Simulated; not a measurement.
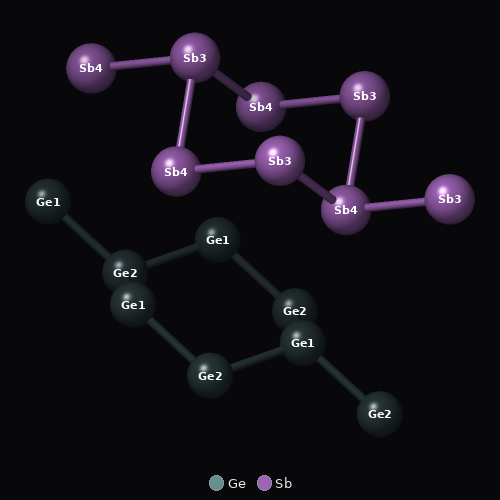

The system is a bilayer with Sb on Ge, the upper one turned by 180 degrees about the normal (4 atoms in the cell); the picture shows the structure at the first grid point; the lower layer is drawn fainter. 
- The upper layer of a bilayer is slid over the lower one; relaxed at each slide: nothing; the origin of the map has Sb4 above Ge1; the distance between the facing planes is held at 3.80 Å.
- Places are given modulo a cell vector. The map is drawn in real space over the plane of the slide.
- Grid: 9 × 9 points; 19 points were computed and 62 follow by symmetry.
- All energies are given in mJ/m² relative to the lowest grid point.
- At a held distance the lowest stacking need not be the one that binds best once the distance relaxes.
- The calculation used an electronic-structure code, DFT PBE+D3(BJ), scalar-relativistic, plane waves, PAW. Settings: cutoff 420 eV, k-mesh 9×9×1, gaussian smearing 0.1 eV, no spin polarisation.

Its coordinates:

```yaml
crystal:
  lattice:
    - [4.04577, 0.00000, 0.00000]
    - [-2.02289, 3.50374, 0.00000]
    - [0.00000, 0.00000, 19.83420]
  atoms:
    - { symbol: Ge, position: [0.33333, 0.66666, 0.26138] }
    - { symbol: Ge, position: [0.66667, 0.33333, 0.22688] }
    - { symbol: Sb, position: [0.66667, 0.33333, 0.53615] }
    - { symbol: Sb, position: [0.33333, 0.66666, 0.45297] }
```

Range: slide of the upper layer along the first cell vector from 0.000 to 0.889; slide of the upper layer along the second cell vector from 0.000 to 0.889.

### What landscape does the calculation give?

The lowest grid point is at (0/9, 0/9) of the cell vectors. The highest grid point, (3/9, 6/9) of the cell vectors, lies 61.2 mJ/m² above the lowest. Facing atoms of the upper layer at the lowest point: Sb above Ge; at the highest: Sb above Ge of a deeper plane.

```csv
"second ↓, first →",0/9,1/9,2/9,3/9,4/9,5/9,6/9,7/9,8/9
8/9,4.6,14.6,30.1,43.7,48.9,43.7,30.1,14.6,4.6
7/9,16.0,30.1,46.1,56.3,56.3,46.1,30.1,16.0,10.5
6/9,29.0,43.7,56.3,61.2,56.3,43.7,29.0,19.2,19.2
5/9,37.2,48.9,56.3,56.3,48.9,37.2,26.6,22.3,26.6
4/9,37.2,43.7,46.1,43.7,37.2,29.3,23.9,23.9,29.3
3/9,29.0,30.1,30.1,29.0,26.6,23.9,22.7,23.9,26.6
2/9,16.0,14.6,16.0,19.2,22.3,23.9,23.9,22.3,19.2
1/9,4.6,4.6,10.5,19.2,26.6,29.3,26.6,19.2,10.5
0/9,0.0,4.6,16.0,29.0,37.2,37.2,29.0,16.0,4.6
```

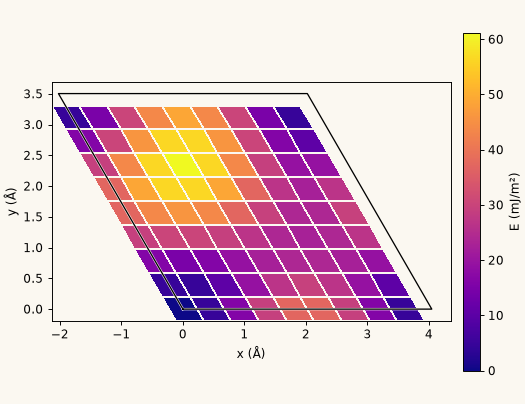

Drawn: one coloured cell a grid point, the outline of one cell of the plane.

The whole map (19 points run) took 9.2 min on 1 thread of Arm Neoverse V1, on a shared host.

PAW datasets: the set soft_1.
